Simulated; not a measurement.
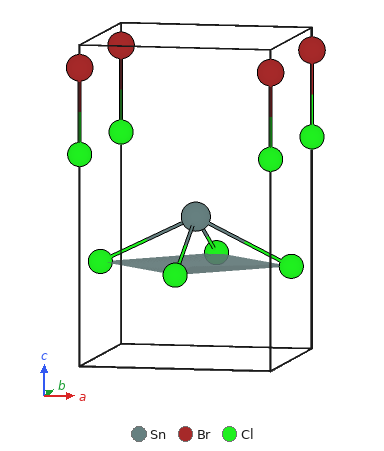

This polyhedral model is shown slightly off an axis. The frame is the conventional unit cell; atoms at its boundary are shown with their periodic copies.

SnBrCl3, space group P4mm (No. 99), a = 4.876 Å, b = 4.876 Å, c = 8.071 Å, α = 90.00°, β = 90.00°, γ = 90.00°. The model was built from a structure type filled with these elements by a generator (whether the compound takes this form wasn't checked). Earlier steps of the study may have refined or changed the cell and positions. An electronic-structure calculation with the program was run on it.

This one geometry was computed with an electronic-structure code (DFT, plane waves, PAW) at three levels of theory: HSE06, PBE and r2SCAN.

**How does the band gap change with the level of theory?**

PBE: a gap of 1.65 eV, indirect; r2SCAN: a gap of 1.90 eV, indirect; HSE06: a gap of 2.71 eV, indirect.

**Collect the results in a table.**

| level | cutoff (eV) | k-mesh of the run's cell | gap (eV) | pressure (GPa) |
| --- | --- | --- | --- | --- |
| HSE06 | 420 | 4×4×2 | 2.71 | -0.8 |
| PBE | 420 | 6×6×4 | 1.65 | 0.0 |
| r2SCAN | 500 | 6×6×4 | 1.90 | -0.9 |

Gaps are taken on the k-mesh, the band path or extra points of each run.

Wall times with 5 atoms in the input: PBE single point, 83 s; r2SCAN single point, 2 min; HSE06 single point, 8.3 min. They ran on one thread of Intel Xeon Platinum 8488C (Sapphire Rapids). This isn't a like-for-like benchmark. The hosts were shared, so the times are rough. The program was a development build.
